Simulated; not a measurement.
# BaCaTaInO6: complex band structure

Aim: relax a made-up compound, BaCaTaInO6, and see how good a tunnel barrier it would be. It is built by putting Ca for part of the Ba in the Ba2TaInO6 structure of space group Fm-3m, with the volume rescaled by atomic radii. The parent structure comes from the Materials Project.

Main program and level: unnamed code; r2SCAN DFT, plane waves, PAW files, in the first sound run; inputs show where later runs differ.

The structure was built from a prototype and need not be the compound's stable phase.

## Step 1: Starting point

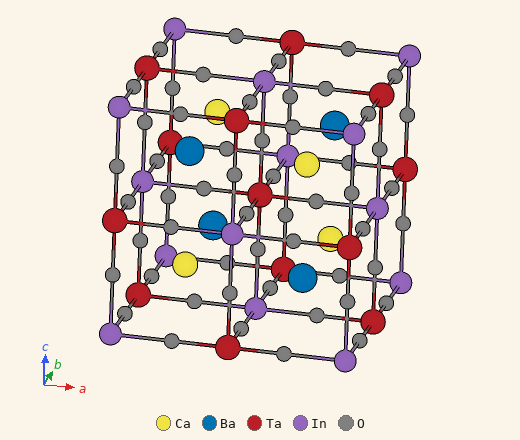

The cell as given, slightly off an axis (calcium yellow, barium blue, tantalum red, indium purple, oxygen grey). This picture shows the conventional cell, with its axes. Some periodic images of atoms are drawn too.

## Step 2: Relaxing the new crystal

The substituted atoms don't fit the parent's cell, so cell and atoms relax together. A small smearing keeps the run stable in case the gap closes on the way.

Contents of input.yaml:

```yaml
crystal:
  lattice:
    - [0.0, 4.095758273, 4.095758273]
    - [4.095758273, 0.0, 4.095758273]
    - [4.095758273, 4.095758273, 0.0]
  atoms:
    - { symbol: Ca, position: [0.75, 0.75, 0.75] }
    - { symbol: Ba, position: [0.25, 0.25, 0.25] }
    - { symbol: Ta, position: [0.5, 0.5, 0.5] }
    - { symbol: In, position: [0.0, 0.0, 0.0] }
    - { symbol: O, position: [0.73918, 0.73918, 0.26082] }
    - { symbol: O, position: [0.26082, 0.73918, 0.26082] }
    - { symbol: O, position: [0.73918, 0.26082, 0.26082] }
    - { symbol: O, position: [0.26082, 0.26082, 0.73918] }
    - { symbol: O, position: [0.73918, 0.26082, 0.73918] }
    - { symbol: O, position: [0.26082, 0.73918, 0.73918] }
kpoints:
  mp_grid: { grid: [6, 6, 6] }
scf:
  occupations: { method: gaussian, width: 0.03 }
hamiltonian:
  xc: r2scan
output:
  forces: true
  stress: true
relax:
  f_tol: 0.02
  max_steps: 60
  cell: {}
```

On the command line:

```bash
> dft run input.yaml --threads 2 --pin off --max-ram 4096MiB --backend cpu --events-out ev --progress --plain --runs-dir out
```

Numbers of over 12 decimals in the logs are rounded to 6 here.

Output:

```text
Engine: dft, x86_64-unknown-linux-gnu
Pseudopotentials: kind: paw
Pseudopotential: Ca, paw, valence charge 10, recommended cutoff 500 eV (meta_gga), Ca.paw
Pseudopotential: Ba, paw, valence charge 10, recommended cutoff 500 eV (meta_gga), Ba.paw
Pseudopotential: Ta, paw, valence charge 13, recommended cutoff 500 eV (meta_gga), Ta.paw
Pseudopotential: In, paw, valence charge 13, recommended cutoff 500 eV (meta_gga), In.paw
Pseudopotential: O, paw, valence charge 6, recommended cutoff 500 eV (meta_gga), O.paw
Functional definition: r2SCAN
  parameter k0 = 0.174
  parameter k1 = 0.065
  parameter a1 = 4.9479
  exchange = r2scan_x(k0 = k0, k1 = k1, a1 = a1)
  correlation = r2scan_c
Crystal: 10 atoms, lattice volume = 137.415 Å³
Basis set: ecut = 500 eV, 3479 PW (Γ), exchange–correlation on 180×180×180 points (64 copies of the dense FFT grid, shifted against one another)
Bands: 51, of which v1, the nominal top of the filled ones, is band 41 counted from 1 (40 counted from 0)
Symmetry: 24 space group operations
Space group: F-43m (ITA 216), of the structure as read, at distance tolerance 5.2e-5 Å
k-points: 16 of 216 (time reversal used)
Non-local potential: Ca, projectors of the file, l = 0: 3, l = 1: 2, l = 2: 2
Non-local potential: Ba, projectors of the file, l = 0: 3, l = 1: 2, l = 2: 2, l = 3: 2
Non-local potential: Ta, projectors of the file, l = 0: 3, l = 1: 2, l = 2: 2, l = 3: 1
Non-local potential: In, projectors of the file, l = 0: 2, l = 1: 2, l = 2: 2, l = 3: 2
Non-local potential: O, projectors of the file, l = 0: 2, l = 1: 2, l = 2: 1
PAW form: soft (Blöchl's): semilocal exchange-correlation on the pseudo side does not see the compensation charge
PAW frozen core: Ca, regenerated for the run's functional (the file was generated under x = pbe(κ = 0.804, μ = 0.219515), c = pbe(β = 0.066725))
PAW frozen core: Ba, regenerated for the run's functional (the file was generated under x = pbe(κ = 0.804, μ = 0.219515), c = pbe(β = 0.066725))
PAW frozen core: Ta, regenerated for the run's functional (the file was generated under x = pbe(κ = 0.804, μ = 0.219515), c = pbe(β = 0.066725))
PAW frozen core: In, regenerated for the run's functional (the file was generated under x = pbe(κ = 0.804, μ = 0.219515), c = pbe(β = 0.066725))
PAW frozen core: O, regenerated for the run's functional (the file was generated under x = pbe(κ = 0.804, μ = 0.219515), c = pbe(β = 0.066725))
PAW one-centre angular grid: Ca, 302 points (default); XC on 160 Gauss nodes
PAW one-centre angular grid: Ba, 302 points (default); XC on 160 Gauss nodes
PAW one-centre angular grid: Ta, 590 points (default); XC on 160 Gauss nodes
PAW one-centre angular grid: In, 590 points (default); XC on 289 of its mesh's 2783 points in the sphere
PAW one-centre angular grid: O, 302 points (default); XC on 160 Gauss nodes
Initial density: superposition of atomic densities (neutral atoms: chi_scale 0, normalization atom), corrected by the library's trained network
Initial wavefunctions: pseudopotential atomic-orbital guess
Functional: x = r2scan, c = r2scan; τ floored in thin density (d = 2e-4 eV/Å³)
SCF iter   1: F=—  HF=-26766.739690 eV  |F-HF|=—  |Δ(HF+E_count)|=         —  Δρ=9.65e-3  dr2=1.34e-1  dr2_τ=4.40e-1  ethr=1.77e-3  ⟨swp⟩=11.4  Hψ=4182  notcnv=0  defer=1
preconditioner: auto → Resta (q_TF=auto, 2.503 Å⁻¹)  ε∞=4.0  [insulator: Δε(μ)=4.966 eV  Ē_g=15.402 eV  σ=0.030 eV  W_gap=1.00  n_scr=26 (ndim 8)  ℏωp=26.9 eV  f_vac=0.002  D(μ)=0.00/eV (n_scr^D=0)  ε∞_Penn≈4.0]
SCF iter   2: F=—  HF=-26766.959783 eV  |F-HF|=—  |Δ(HF+E_count)|=   2.20e-1  Δρ=5.07e-3  dr2=2.27e-2  dr2_τ=3.98e-3  ethr=1.64e-4  ⟨swp⟩=3.0  Hψ=1738  notcnv=0  defer=16
SCF iter   3: F=—  HF=-26766.956714 eV  |F-HF|=—  |Δ(HF+E_count)|=   3.07e-3  Δρ=1.51e-3  dr2=2.05e-3  dr2_τ=2.65e-4  ethr=2.77e-5  ⟨swp⟩=2.5  Hψ=1518  notcnv=0
automatic band count: iteration 3 solves 50 bands in place of 51: the levels show a gap, and the empty bands left out lie too high to hold charge; the band table lists the bands solved (type scf.n_extra_bands for more)
SCF iter   4: F=—  HF=-26766.956637 eV  |F-HF|=—  |Δ(HF+E_count)|=   7.75e-5  Δρ=2.85e-4  dr2=6.76e-5  dr2_τ=1.44e-5  ethr=2.50e-6  ⟨swp⟩=2.8  Hψ=1447  notcnv=0
SCF iter   5: F=—  HF=-26766.956796 eV  |F-HF|=—  |Δ(HF+E_count)|=   1.59e-4  Δρ=5.30e-5  dr2=4.00e-6  dr2_τ=3.72e-7  ethr=8.24e-8  ⟨swp⟩=2.1  Hψ=1291  notcnv=0
SCF iter   6: F=—  HF=-26766.956797 eV  |F-HF|=—  |Δ(HF+E_count)|=   1.12e-6  Δρ=2.63e-5  dr2=9.76e-7  dr2_τ=7.75e-8  ethr=4.87e-9  ⟨swp⟩=2.0  Hψ=1440  notcnv=0
SCF iter   7: F=-26766.956796 eV  HF=-26766.956796 eV  |F-HF|=9.44e-9  |Δ(HF+E_count)|=   2.01e-7  Δρ=4.76e-6  dr2=3.70e-8  dr2_τ=2.93e-9  ethr=1.22e-10  ⟨swp⟩=3.2  Hψ=3250  notcnv=0
SCF 1 converged in 7 iterations: F = -26766.956796 eV  dr2 = 3.70e-8
  greatest PAW one-centre occupation: 0.998 electrons in one spin orbital (limit 2), on the Ta atom at site 2 (counted from 0), in its partial waves of l = 0
relax step   1: F+E_penalty+E_count = -26766.95679648 eV  Δ(F+E_penalty+E_count) = +0.000e0 eV  max|allowed force component| = 6.089e-1 eV/Å  Δτ_max = 0.0000 Å  P = +1.614 GPa  Ω = 137.415 Å³  (7 SCF iters, dr2 threshold 1.00e-7 eV, accepted)
Crystal: 10 atoms, lattice volume = 138.227 Å³
Initial density: handed on by an earlier stage of this run
Initial wavefunctions: those handed on with the density
iter 1 solved again at ethr=7.18e-6 eV; its pass at ethr=3.10e-3 eV (dr2=5.89e-3 eV) is discarded
SCF iter   1: F=—  HF=-26766.976676 eV  |F-HF|=—  |Δ(HF+E_count)|=         —  Δρ=1.63e-3  dr2=6.26e-3  dr2_τ=6.81e-2  ethr=7.18e-6  ⟨swp⟩=2.3  Hψ=3369  notcnv=0
automatic band count: iteration 1 solves 50 bands in place of 51: the levels show a gap, and the empty bands left out lie too high to hold charge; the band table lists the bands solved (type scf.n_extra_bands for more)
preconditioner: auto → Resta (q_TF=auto, 2.501 Å⁻¹)  ε∞=4.2  [insulator: Δε(μ)=4.798 eV  Ē_g=14.963 eV  σ=0.030 eV  W_gap=1.00  n_scr=26 (ndim 8)  ℏωp=26.8 eV  f_vac=0.004  D(μ)=0.00/eV (n_scr^D=0)  ε∞_Penn≈4.2]
SCF iter   2: F=—  HF=-26766.981499 eV  |F-HF|=—  |Δ(HF+E_count)|=   4.82e-3  Δρ=7.71e-4  dr2=6.06e-4  dr2_τ=1.17e-4  ethr=7.18e-6  ⟨swp⟩=2.2  Hψ=1459  notcnv=0
SCF iter   3: F=—  HF=-26766.981612 eV  |F-HF|=—  |Δ(HF+E_count)|=   1.13e-4  Δρ=3.15e-4  dr2=7.62e-5  dr2_τ=2.48e-5  ethr=7.39e-7  ⟨swp⟩=2.0  Hψ=1312  notcnv=0
SCF iter   4: F=—  HF=-26766.981611 eV  |F-HF|=—  |Δ(HF+E_count)|=   3.84e-7  Δρ=1.06e-4  dr2=6.63e-6  dr2_τ=1.34e-6  ethr=9.29e-8  ⟨swp⟩=2.0  Hψ=1070  notcnv=0
SCF iter   5: F=-26766.981615 eV  HF=-26766.981615 eV  |F-HF|=1.17e-7  |Δ(HF+E_count)|=   3.47e-6  Δρ=2.28e-5  dr2=5.13e-7  dr2_τ=5.10e-8  ethr=1.22e-9  ⟨swp⟩=4.8  Hψ=2857  notcnv=0
SCF 2 converged in 5 iterations: F = -26766.981615 eV  dr2 = 5.13e-7
relax step   2: F+E_penalty+E_count = -26766.98161482 eV  Δ(F+E_penalty+E_count) = -2.482e-2 eV  max|allowed force component| = 1.232e-1 eV/Å  Δτ_max = 0.0154 Å  P = -0.363 GPa  Ω = 138.227 Å³  energy of the carried Pulay correction = -3.204e-4 eV  (5 SCF iters, dr2 threshold 1.00e-6 eV, accepted)
Crystal: 10 atoms, lattice volume = 138.059 Å³
iter 1 solved again at ethr=2.10e-7 eV; its pass at ethr=3.10e-3 eV (dr2=1.72e-4 eV) is discarded
SCF iter   1: F=—  HF=-26766.982711 eV  |F-HF|=—  |Δ(HF+E_count)|=         —  Δρ=2.78e-4  dr2=1.81e-4  dr2_τ=1.90e-3  ethr=2.10e-7  ⟨swp⟩=2.1  Hψ=3224  notcnv=0
automatic band count: iteration 1 solves 49 bands in place of 51: the levels show a gap, and the empty bands left out lie too high to hold charge; the band table lists the bands solved (type scf.n_extra_bands for more)
preconditioner: auto → Resta (q_TF=auto, 2.501 Å⁻¹)  ε∞=4.3  [insulator: Δε(μ)=4.796 eV  Ē_g=14.871 eV  σ=0.030 eV  W_gap=1.00  n_scr=26 (ndim 8)  ℏωp=26.8 eV  f_vac=0.004  D(μ)=0.00/eV (n_scr^D=0)  ε∞_Penn≈4.3]
SCF iter   2: F=—  HF=-26766.982841 eV  |F-HF|=—  |Δ(HF+E_count)|=   1.30e-4  Δρ=1.29e-4  dr2=1.68e-5  dr2_τ=3.19e-6  ethr=2.10e-7  ⟨swp⟩=2.0  Hψ=1283  notcnv=0
SCF iter   3: F=—  HF=-26766.982840 eV  |F-HF|=—  |Δ(HF+E_count)|=   5.38e-7  Δρ=4.89e-5  dr2=1.84e-6  dr2_τ=6.17e-7  ethr=2.05e-8  ⟨swp⟩=2.1  Hψ=1295  notcnv=0
SCF iter   4: F=-26766.982840 eV  HF=-26766.982840 eV  |F-HF|=5.36e-8  |Δ(HF+E_count)|=   2.27e-8  Δρ=1.66e-5  dr2=1.45e-7  dr2_τ=3.54e-8  ethr=1.16e-9  ⟨swp⟩=4.9  Hψ=2915  notcnv=0
SCF 3 converged in 4 iterations: F = -26766.982840 eV  dr2 = 1.45e-7
relax step   3: F+E_penalty+E_count = -26766.98284011 eV  Δ(F+E_penalty+E_count) = -1.225e-3 eV  max|allowed force component| = 2.973e-3 eV/Å  Δτ_max = 0.0025 Å  P = -0.010 GPa  Ω = 138.059 Å³  energy of the carried Pulay correction = -2.542e-4 eV  (4 SCF iters, dr2 threshold 9.48e-7 eV, accepted)
Initial wavefunctions: pseudopotential atomic-orbital guess (no wavefunctions were taken with the density)
iter 1 solved again at ethr=1.15e-6 eV; its pass at ethr=3.10e-3 eV (dr2=9.42e-4 eV) is discarded
SCF iter   1: F=—  HF=-26766.982934 eV  |F-HF|=—  |Δ(HF+E_count)|=         —  Δρ=2.04e-5  dr2=1.67e-7  dr2_τ=6.66e-8  ethr=1.15e-6  ⟨swp⟩=3.0  Hψ=6147  notcnv=0
eigensolver tolerance schedule: the retry pair's looser diagonalisation over-reported the residual by 5648.84 of it (diagonalisation noise at an unbounded share of the residual, at the tolerance the schedule requests for it); recorded, not acted on — ethr = c·dr2/N_el stays at c = 1.0e-1
preconditioner: auto → Resta (q_TF=auto, 2.501 Å⁻¹)  ε∞=4.1  [insulator: Δε(μ)=4.800 eV  Ē_g=15.161 eV  σ=0.030 eV  W_gap=1.00  n_scr=26 (ndim 8)  ℏωp=26.8 eV  f_vac=0.004  D(μ)=0.00/eV (n_scr^D=0)  ε∞_Penn≈4.1]
SCF iter   2: F=—  HF=-26766.983060 eV  |F-HF|=—  |Δ(HF+E_count)|=   1.26e-4  Δρ=1.14e-5  dr2=5.37e-8  dr2_τ=1.02e-8  ethr=2.03e-10  ⟨swp⟩=3.1  Hψ=1870  notcnv=0
SCF iter   3: F=—  HF=-26766.983060 eV  |F-HF|=—  |Δ(HF+E_count)|=   3.34e-8  Δρ=1.38e-6  dr2=1.59e-9  dr2_τ=7.35e-10  ethr=6.55e-11  ⟨swp⟩=2.0  Hψ=1298  notcnv=0
SCF iter   4: F=—  HF=-26766.983060 eV  |F-HF|=—  |Δ(HF+E_count)|=  1.71e-10  Δρ=6.56e-7  dr2=3.10e-10  dr2_τ=5.56e-11  ethr=1.94e-12  ⟨swp⟩=2.4  Hψ=1433  notcnv=0
SCF iter   5: F=—  HF=-26766.983060 eV  |F-HF|=—  |Δ(HF+E_count)|=  9.82e-11  Δρ=3.13e-7  dr2=1.24e-10  dr2_τ=2.06e-11  ethr=1.00e-12  ⟨swp⟩=5.0  Hψ=3236  notcnv=0
SCF iter   6: F=-26766.983060 eV  HF=-26766.983060 eV  |F-HF|=3.64e-12  |Δ(HF+E_count)|=  2.55e-11  Δρ=6.19e-8  dr2=4.48e-12  dr2_τ=8.80e-13  ethr=1.00e-12  ⟨swp⟩=4.9  Hψ=2784  notcnv=0
SCF 4 converged in 6 iterations: F = -26766.983060 eV  dr2 = 4.48e-12
relax step   4: F+E_penalty+E_count = -26766.98305966 eV  Δ(F+E_penalty+E_count) = -2.195e-4 eV  max|allowed force component| = 2.983e-3 eV/Å  Δτ_max = 0.0000 Å  P = -0.011 GPa  Ω = 138.059 Å³  stress off target by 1.09e-2 GPa  SCF on the basis re-selected at this cell (its energy is not comparable with the rows above)  (6 SCF iters)
basis re-selected at this cell: Δ(F+E_penalty+E_count) = -2.195e-4 eV, ΔP = -0.001 GPa vs the last step (what re-selecting the basis moved, of the pressure what is left beyond the Pulay correction that the steps carried, after the strain that the cell walked since its last selection, with what the two solves' SCF thresholds leave and, on support functions, any second-order correction that the steps lacked; it is no m [...]
SCF converged after 6 iterations
Free energy (F): -26766.983060 eV
Harris-Foulkes:  -26766.983060 eV  (|F-HF|=3.64e-12)
Internal energy: -26766.983060 eV  (E = F + TS)
E sigma→0 (E₀):  -26766.983060 eV
Fermi energy:    11.411048 eV
--- Per-component energies (eV) ---
  E_band       = -341.528237
  E_kinetic    = 2118.341822
  E_local      = -4814.143455  (includes V_loc(G=0)·N_el)
  E_nonlocal   = 790.464152
  E_hartree    = 1777.995186
  E_xc         = -1141.976525
  E_vxc        = -1307.147576  (∫ρ·V_xc dr)
  E_paw        = -19690.650295  (= ΣΔE_a)
  E_vpaw       = -763.130685  (= ΣTr[D̂ρ^β])
  E_aug_tail   = 0.006409  (compensation charges beyond the density's cutoff)
  E_vtau       = 78.090680  (kinetic-family band-sum trace: ∫τ·v_τ [+ j·A + Jᵃ·Aᵃ] dr)
  E_ewald      = -5806.887724
  E_core_change = -0.132629  (= ΣΔE_core)
  E_smearing   = -0.000000  (= −TS)
  E_closure    = -0.000000  (closes the sum)
  Σ components = -26766.983060   (vs F -26766.983060, Δ=0.00e0)
--- Forces (eV/Å), atoms counted from 1 ---
  atom   1  Ca     0.00000000     0.00000000     0.00000000
  atom   2  Ba    -0.00000000    -0.00000000    -0.00000000
  atom   3  Ta     0.00000000     0.00000000     0.00000000
  atom   4  In    -0.00000000    -0.00000000    -0.00000000
  atom   5  O      0.00000000     0.00000000    -0.00298289
  atom   6  O     -0.00000000     0.00298289     0.00000000
  atom   7  O      0.00298289    -0.00000000     0.00000000
  atom   8  O     -0.00000000     0.00000000     0.00298289
  atom   9  O      0.00000000    -0.00298289    -0.00000000
  atom  10  O     -0.00298289     0.00000000     0.00000000
  max |Σ_I F_I| component: 3.41e-17 eV/Å
--- Stress (GPa, compression-positive) ---
       -0.010910      -0.000000      -0.000000
       -0.000000      -0.010910       0.000000
       -0.000000       0.000000      -0.010910
  P = ⅓ Tr σ = -0.0109 GPa (-0.109 kbar)
--- Relaxed structure (3 steps of the walk, 3 accepted, 1 SCFs on fresh bases) ---
  F+E_penalty+E_count = -26766.98305966 eV   max|allowed force component| = 2.983e-3 eV/Å   (the final SCF, on the basis selected at the relaxed cell)
  cell:  # Å, volume = 138.0591 Å³
    - [0, 4.102152, 4.102152]
    - [4.102152, 0, 4.102152]
    - [4.102152, 4.102152, 0]
  atoms:
    - { symbol: Ca, position: [0.750000, 0.750000, 0.750000] }
    - { symbol: Ba, position: [0.25, 0.25, 0.25] }
    - { symbol: Ta, position: [0.5, 0.5, 0.5] }
    - { symbol: In, position: [0, 0, 0] }
    - { symbol: O, position: [0.740744, 0.740744, 0.259256] }
    - { symbol: O, position: [0.259256, 0.740744, 0.259256] }
    - { symbol: O, position: [0.740744, 0.259256, 0.259256] }
    - { symbol: O, position: [0.259256, 0.259256, 0.740744] }
    - { symbol: O, position: [0.740744, 0.259256, 0.740744] }
    - { symbol: O, position: [0.259256, 0.740744, 0.740744] }
```

Elapsed: 15 s, on 2 threads of AMD EPYC 9R45, shared host; peak memory 0.9 GiB; 28 s of CPU time.

Relaxation path:

```
step  energy less that of the first step (eV)  largest force component (eV/Å)  pressure (GPa)  volume (Å³)
   1                                   0.0000                          0.6089            1.61       137.41
   2                                  -0.0248                          0.1232           -0.36       138.23
   3                                  -0.0260                          0.0030           -0.01       138.06
  4*                                  -0.0263                          0.0030           -0.01       138.06
```

Relaxation steps marked * repeat the geometry before them on a plane-wave basis chosen anew for their cell, so energy and pressure can jump there.

The run keeps the 24 symmetry operations that it works with, so distortions that break them were not tested.

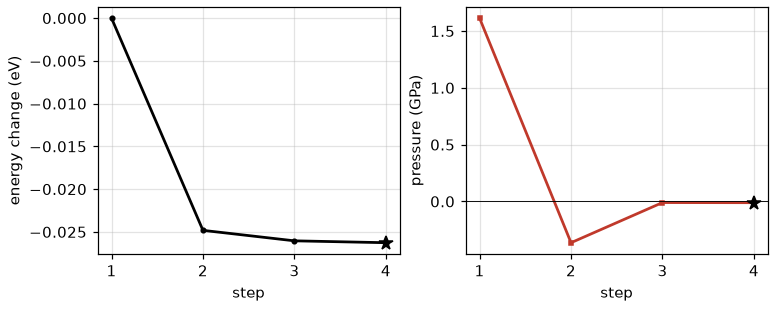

Energy and pressure along the relaxation. Stars mark steps on a basis chosen anew.

```
conventional cell, symmetrised  before  after  change
                         a (Å)   8.192  8.204  +0.2 %
                         b (Å)   8.192  8.204  +0.2 %
                         c (Å)   8.192  8.204  +0.2 %
              volume (Å³/atom)   13.74  13.81  +0.5 %
```

The atoms that moved most (Å, as changes of fractional coordinates times the final cell):

```csv
atom,dx,dy,dz,length
O8,0.000,0.000,-0.013,0.013
O6,0.000,-0.013,0.000,0.013
O7,-0.013,0.000,0.000,0.013
O5,0.000,0.000,0.013,0.013
O10,0.013,0.000,0.000,0.013
O9,0.000,0.013,0.000,0.013
```

Numbers from this step:

* free energy: -26766.9831 eV
* Fermi energy: 11.41 eV
* pressure: -0.01091 GPa

The largest force component on a free atom ends at 0.0030 eV/Å.

(Part 1 of 3 ends here.)

[Logs are printed without paths, hosts, clocks, repeated set-up lines and the standing remarks that a program may print on its own settings, such as how far it seeks lower states.]

[Hosts, paths, dates, database ids (printed as entryN), source tags and the programs' standing remarks are cut or masked in the printed files.]
